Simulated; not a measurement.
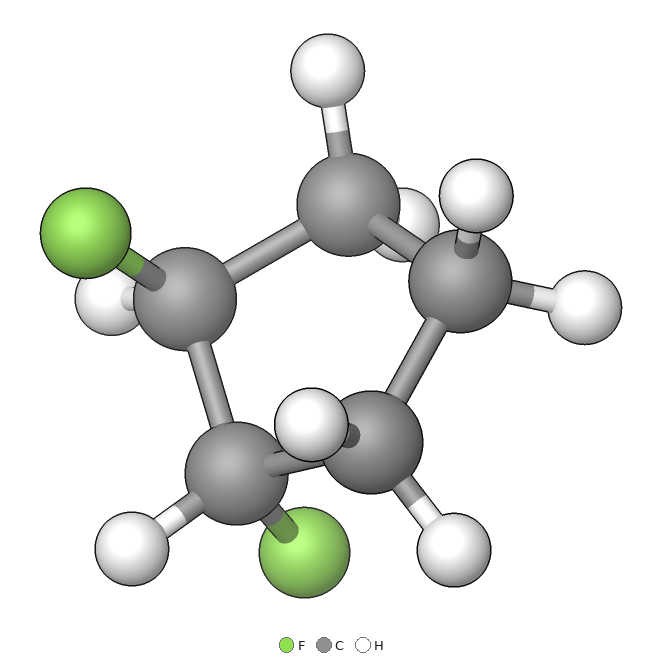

The structure as it stands in the input.

Input file:

```yaml
crystal:
  periodic: [false, false, false]
  atoms:
    - {symbol: F, position_ang: [-1.451842, -1.412943, 0.594437]}
    - {symbol: C, position_ang: [-0.282689, -0.760373, 0.970649]}
    - {symbol: C, position_ang: [0.801280, -1.005529, -0.057372]}
    - {symbol: C, position_ang: [0.535790, 0.010004, -1.186771]}
    - {symbol: C, position_ang: [-0.495755, 1.006539, -0.620870]}
    - {symbol: C, position_ang: [-0.549118, 0.732841, 0.867154]}
    - {symbol: F, position_ang: [0.500137, 1.382430, 1.508528]}
    - {symbol: H, position_ang: [-0.031824, -1.081084, 1.984015]}
    - {symbol: H, position_ang: [0.790078, -2.044615, -0.389040]}
    - {symbol: H, position_ang: [1.769046, -0.818986, 0.413081]}
    - {symbol: H, position_ang: [1.458313, 0.513892, -1.476876]}
    - {symbol: H, position_ang: [0.147905, -0.480684, -2.080011]}
    - {symbol: H, position_ang: [-1.486763, 0.819682, -1.040002]}
    - {symbol: H, position_ang: [-0.248015, 2.051505, -0.811913]}
    - {symbol: H, position_ang: [-1.478242, 1.036522, 1.354191]}
basis:
  gaussian: {orbitals: "6-31G*"}
hamiltonian: {xc: {name: PBE}, dispersion: d3bj}
md: {timestep: 2 fs, n_steps: 20, ensemble: nvt_nose_hoover, temperature: 700, initial_velocities: maxwell_boltzmann, seed: 733}
```

It was started with:

```sh
dft run in.yaml --threads 4 --pin off --events-out ev --progress --plain --max-ram 11315MiB
```

Output (its end):

```
mean field -10736.03546902 eV, -394.5420263401 hartree, gradient 1.8e-5 eV, S^2 0.000000; 1 other end points of the search recorded, 0 dependent functions left out
the calculation of the forces begins
reference -10736.03548993 eV, -394.5420271086 hartree; 28, 28 occupied and 93, 93 virtual orbitals, 1435 factors
md step    20: t =    40.00 fs  T =   489.4 K  F+E_penalty+E_count = -10736.37029894 eV  E_kin = 0.822348 eV  conserved = -10735.59323889 eV  (49 SCF iters, 3 dispersion substeps)
Total energy: -10736.37031985 eV, -394.5543318813 hartree
Atom 0 at    -1.499966    -1.412515     0.742746 Å, force     0.802848     0.139254     0.325555 eV/Å
Atom 1 at    -0.197357    -0.820387     0.946445 Å, force    -1.467844     1.216703    -1.264015 eV/Å
Atom 2 at     0.657530    -1.160913    -0.263994 Å, force     1.240314     3.753475     1.572813 eV/Å
Atom 3 at     0.729569     0.141101    -1.099228 Å, force    -0.121173    -0.091280     0.265387 eV/Å
Atom 4 at    -0.495093     0.941406    -0.671315 Å, force     0.070786     1.409678     0.611720 eV/Å
Atom 5 at    -0.502278     0.728604     0.852381 Å, force    -0.804719    -1.071462    -0.368065 eV/Å
Atom 6 at     0.425964     1.499552     1.508890 Å, force     0.534914     0.176327     0.281120 eV/Å
Atom 7 at     0.193676    -1.132765     1.883162 Å, force     0.332248    -0.440229     1.332574 eV/Å
Atom 8 at     0.197473    -1.909083    -0.721241 Å, force    -2.364728    -3.659468    -2.560638 eV/Å
Atom 9 at     1.615104    -1.524839     0.011222 Å, force     1.448755    -0.345138     0.445529 eV/Å
Atom 10 at     1.591047     0.709356    -0.763434 Å, force     0.569021     0.341065     0.270423 eV/Å
Atom 11 at     0.882048     0.028726    -2.166722 Å, force    -0.229773    -0.348935    -0.622929 eV/Å
Atom 12 at    -1.466698     0.505842    -0.934775 Å, force    -0.036813    -0.064668    -0.761783 eV/Å
Atom 13 at    -0.449743     2.055063    -0.945275 Å, force    -0.191950    -1.285740     0.230921 eV/Å
Atom 14 at    -1.516341     0.879471     1.272843 Å, force     0.218114     0.270418     0.241389 eV/Å
Dipole moment:     0.155227    -0.046076    -0.157487 e Å
```

Self-consistency was reached.

The calculation behind this (15 atoms in its input) took 38 s of wall time on 4 threads of Intel Xeon Platinum 8259CL. The host was shared, so the time is rough. The program was a development build.
